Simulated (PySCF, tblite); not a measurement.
# C5H13BrSi2: geometry, infrared bands and NMR shifts

What infrared bands and NMR shifts should C5H13BrSi2 (`CC(C)=C[SiH2]C[SiH2]Br`) show?

Computed with tblite 0.8.0 and PySCF 2.14.0, with density-fitted response routines of our own, on a single molecule in the gas phase. Atoms are numbered from 0 throughout.

## (1) The molecule as given

21 atoms, charge 0, multiplicity 1; geometry from: force field or distance geometry start.

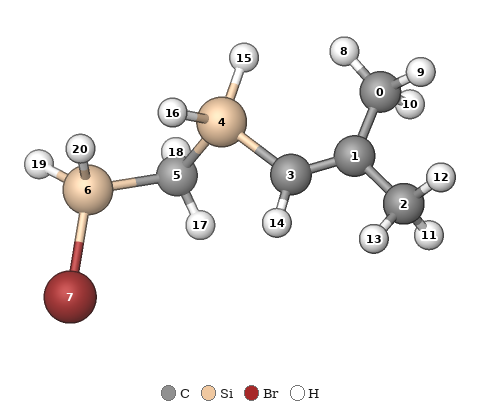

As it starts; carbon grey, silicon light orange, bromine red, hydrogen white, atoms numbered.

## (2) Geometry optimisation with GFN2-xTB

The job: settings as JSON, then the geometry in Å.

```
{"job": {"kind": "relax", "xc": "GFN2-xTB", "basis": "xTB"}, "charge": 0, "multiplicity": 1}
C     -2.358800    -1.101700     0.617500
C     -1.836600     0.200500     0.162000
C     -2.815200     1.197000    -0.345900
C     -0.568200     0.564000     0.177300
Si     0.807100    -0.519700     0.789700
C      2.043300    -0.613100    -0.614900
Si     3.676500     0.155000    -0.041600
Br     4.125100     2.049000    -1.135000
H     -1.713800    -1.703400     1.257500
H     -3.328800    -0.934300     1.196100
H     -2.713800    -1.645700    -0.303900
H     -3.080100     1.035500    -1.414000
H     -3.725700     1.246000     0.307700
H     -2.298500     2.194900    -0.285000
H     -0.283600     1.556000    -0.169200
H      0.355000    -1.834500     1.251200
H      1.510500     0.224600     1.872400
H      1.717900    -0.064700    -1.514200
H      2.223400    -1.652900    -0.936400
H      4.773900    -0.820300    -0.113400
H      3.481400     0.484500     1.396300
```

Launch:

```console
OMP_NUM_THREADS=1 python probes_run.py task.json out
```

This one command runs all jobs of the session in turn.

Output:

```text
step      E/eV     max force
  0    -676.78644    2.317
  1    -676.96687    0.731
  2    -677.03109    0.558
  3    -677.07552    0.558
  4    -677.12837    0.508
  5    -677.16194    0.404
  6    -677.19067    0.419
  7    -677.21572    0.344
  8    -677.23689    0.324
  9    -677.25481    0.285
 10    -677.26994    0.276
 11    -677.28217    0.244
 12    -677.29228    0.222
 13    -677.30110    0.180
 14    -677.30859    0.211
 15    -677.31451    0.155
 16    -677.31929    0.140
 17    -677.32327    0.122
 18    -677.32665    0.118
 19    -677.32961    0.108
 20    -677.33233    0.116
 21    -677.33525    0.123
 22    -677.33861    0.151
 23    -677.34192    0.168
 24    -677.34440    0.104
 25    -677.34586    0.080
 26    -677.34686    0.072
 27    -677.34802    0.105
 28    -677.34943    0.118
 29    -677.35078    0.098
 30    -677.35176    0.058
 31    -677.35241    0.064
 32    -677.35296    0.063
 33    -677.35350    0.068
 34    -677.35396    0.043
 35    -677.35432    0.041
 36    -677.35462    0.037
 37    -677.35490    0.047
 38    -677.35517    0.039
 39    -677.35546    0.038
 40    -677.35583    0.049
 41    -677.35634    0.067
 42    -677.35702    0.079
 43    -677.35778    0.077
 44    -677.35857    0.058
 45    -677.35945    0.074
 46    -677.36050    0.105
 47    -677.36169    0.091
 48    -677.36276    0.069
 49    -677.36359    0.054
 50    -677.36435    0.093
 51    -677.36527    0.111
 52    -677.36642    0.091
 53    -677.36764    0.075
 54    -677.36864    0.096
 55    -677.36883    0.134
 56    -677.36995    0.075
 57    -677.37051    0.053
 58    -677.37132    0.059
 59    -677.37178    0.075
 60    -677.37237    0.073
 61    -677.37292    0.050
 62    -677.37355    0.045
 63    -677.37415    0.055
 64    -677.37470    0.059
 65    -677.37522    0.053
 66    -677.37579    0.053
 67    -677.37650    0.067
 68    -677.37723    0.084
 69    -677.37795    0.117
 70    -677.37879    0.072
 71    -677.38001    0.058
 72    -677.38069    0.059
 73    -677.38173    0.075
 74    -677.38273    0.069
 75    -677.38425    0.068
 76    -677.38599    0.084
 77    -677.38744    0.099
 78    -677.38793    0.133
 79    -677.38954    0.105
 80    -677.39099    0.092
 81    -677.39495    0.096
 82    -677.39899    0.118
 83    -677.40183    0.239
 84    -677.40567    0.231
 85    -677.41064    0.150
 86    -677.41323    0.111
 87    -677.41592    0.123
 88    -677.41985    0.134
 89    -677.42366    0.133
 90    -677.42484    0.126
 91    -677.42575    0.150
 92    -677.42756    0.092
 93    -677.42860    0.072
 94    -677.42964    0.058
 95    -677.43060    0.073
 96    -677.43139    0.069
 97    -677.43215    0.052
 98    -677.43260    0.051
 99    -677.43299    0.054
100    -677.43348    0.048
101    -677.43410    0.042
102    -677.43474    0.060
103    -677.43530    0.060
104    -677.43585    0.058
105    -677.43660    0.060
106    -677.43768    0.090
107    -677.43896    0.096
108    -677.44019    0.082
109    -677.44117    0.070
110    -677.44195    0.063
111    -677.44281    0.076
112    -677.44390    0.085
113    -677.44511    0.089
114    -677.44607    0.071
115    -677.44674    0.054
116    -677.44709    0.129
117    -677.44799    0.081
118    -677.44905    0.071
119    -677.45078    0.076
120    -677.45181    0.078
121    -677.45264    0.068
122    -677.45382    0.083
123    -677.45477    0.094
124    -677.45609    0.097
125    -677.45740    0.075
126    -677.45854    0.078
127    -677.45933    0.080
128    -677.46010    0.079
129    -677.46091    0.073
130    -677.46229    0.055
131    -677.46309    0.058
132    -677.46402    0.054
133    -677.46464    0.049
134    -677.46536    0.050
135    -677.46615    0.060
136    -677.46699    0.067
137    -677.46768    0.059
138    -677.46822    0.040
139    -677.46866    0.042
140    -677.46925    0.056
141    -677.46986    0.051
142    -677.47034    0.040
143    -677.47065    0.036
144    -677.47086    0.027
145    -677.47102    0.026
146    -677.47116    0.026
147    -677.47132    0.026
148    -677.47152    0.025
149    -677.47174    0.031
150    -677.47195    0.035
151    -677.47211    0.033
152    -677.47226    0.029
153    -677.47242    0.029
154    -677.47261    0.027
155    -677.47280    0.035
156    -677.47297    0.029
157    -677.47312    0.027
158    -677.47329    0.023
159    -677.47344    0.021
160    -677.47356    0.022
161    -677.47366    0.025
162    -677.47377    0.032
163    -677.47394    0.031
164    -677.47416    0.031
165    -677.47438    0.038
166    -677.47459    0.029
167    -677.47478    0.035
168    -677.47501    0.035
169    -677.47530    0.038
170    -677.47565    0.046
171    -677.47604    0.048
172    -677.47648    0.054
173    -677.47696    0.049
174    -677.47755    0.060
175    -677.47842    0.065
176    -677.47967    0.074
177    -677.48107    0.128
178    -677.48156    0.099
179    -677.48305    0.069
180    -677.48383    0.071
181    -677.48475    0.068
182    -677.48579    0.088
183    -677.48644    0.074
184    -677.48732    0.054
185    -677.48830    0.056
186    -677.48909    0.058
187    -677.48955    0.088
188    -677.49034    0.055
189    -677.49096    0.052
190    -677.49184    0.068
191    -677.49241    0.076
192    -677.49314    0.064
193    -677.49372    0.051
194    -677.49452    0.058
195    -677.49488    0.079
196    -677.49528    0.056
197    -677.49567    0.052
198    -677.49595    0.043
199    -677.49624    0.047
200    -677.49649    0.027
201    -677.49668    0.037
202    -677.49692    0.033
203    -677.49719    0.035
204    -677.49745    0.042
205    -677.49764    0.047
206    -677.49787    0.033
207    -677.49803    0.026
208    -677.49817    0.021
209    -677.49829    0.025
210    -677.49842    0.029
211    -677.49852    0.023
212    -677.49858    0.038
213    -677.49868    0.018
214    -677.49875    0.016
215    -677.49886    0.019
216    -677.49897    0.021
217    -677.49912    0.026
218    -677.49928    0.027
219    -677.49941    0.042
220    -677.49948    0.030
221    -677.49964    0.031
222    -677.49978    0.025
223    -677.49998    0.029
224    -677.50016    0.028
225    -677.50034    0.027
226    -677.50050    0.026
227    -677.50065    0.025
228    -677.50085    0.028
229    -677.50113    0.028
230    -677.50145    0.036
231    -677.50174    0.037
232    -677.50197    0.033
233    -677.50212    0.038
234    -677.50231    0.023
235    -677.50248    0.023
236    -677.50265    0.023
237    -677.50280    0.027
238    -677.50300    0.026
239    -677.50319    0.029
240    -677.50343    0.036
241    -677.50374    0.037
242    -677.50418    0.039
243    -677.50473    0.050
244    -677.50537    0.056
245    -677.50613    0.073
246    -677.50704    0.081
247    -677.50802    0.068
248    -677.50862    0.078
249    -677.50960    0.066
250    -677.51017    0.041
251    -677.51083    0.047
252    -677.51153    0.059
253    -677.51230    0.065
254    -677.51304    0.064
255    -677.51378    0.052
256    -677.51452    0.048
257    -677.51494    0.041
258    -677.51523    0.039
259    -677.51555    0.040
260    -677.51619    0.041
261    -677.51656    0.051
262    -677.51686    0.041
263    -677.51712    0.038
264    -677.51735    0.035
265    -677.51763    0.028
266    -677.51778    0.030
267    -677.51795    0.032
268    -677.51813    0.030
269    -677.51837    0.029
270    -677.51869    0.032
271    -677.51912    0.049
272    -677.51956    0.052
273    -677.51990    0.040
274    -677.52012    0.034
275    -677.52031    0.040
276    -677.52053    0.043
277    -677.52075    0.042
278    -677.52090    0.026
279    -677.52098    0.017
280    -677.52104    0.021
281    -677.52110    0.021
282    -677.52115    0.019
283    -677.52118    0.017
284    -677.52120    0.011
285    -677.52122    0.013
286    -677.52124    0.011
287    -677.52126    0.009
```

Wall time 5.4 s (1 thread of Arm Neoverse N1, shared host); peak memory 0.18 GiB.

Relaxation path: (not every step is listed)

```tsv
step	energy from step 0 (eV)	largest force (eV/Å)
0	0.0000	2.3166
1	-0.1804	0.7313
2	-0.2446	0.5583
3	-0.2891	0.5581
4	-0.3419	0.5082
5	-0.3755	0.4036
6	-0.4042	0.4194
7	-0.4293	0.3437
8	-0.4505	0.3239
35	-0.5679	0.0406
62	-0.5871	0.0449
89	-0.6372	0.1326
116	-0.6607	0.1286
143	-0.6842	0.0362
170	-0.6892	0.0461
197	-0.7092	0.0523
224	-0.7137	0.0285
251	-0.7244	0.0471
278	-0.7345	0.0258
282	-0.7347	0.0185
283	-0.7347	0.0173
284	-0.7348	0.0106
285	-0.7348	0.0126
286	-0.7348	0.0110
287	-0.7348	0.0095
```

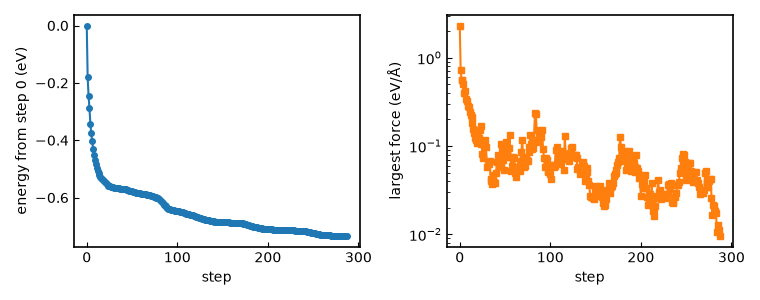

Energy and largest force along the relaxation.

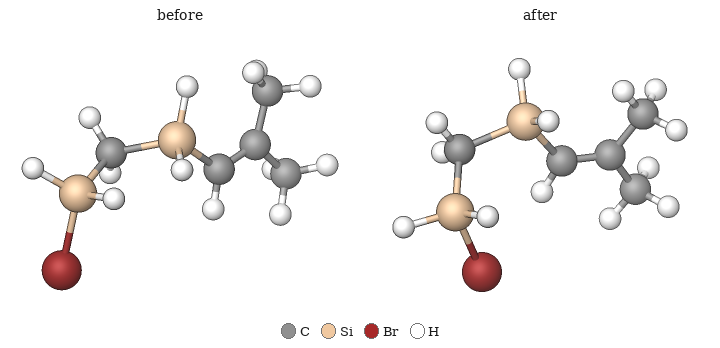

The geometry before (left) and after (right).

Close pairs (by a distance rule), those that changed most:

```tsv
bond	before (Å)	after (Å)	change (Å)
C0–H9	1.142	1.090	-0.052
Si4–C5	1.873	1.913	+0.039
C2–H13	1.125	1.087	-0.039
C0–H10	1.127	1.090	-0.037
C2–H12	1.122	1.090	-0.032
Si6–H20	1.488	1.456	-0.032
C2–H11	1.112	1.090	-0.022
C0–C1	1.475	1.496	+0.021
```

The next job starts from the end point, and lists it.

(Part 1 of 2 ends here.)
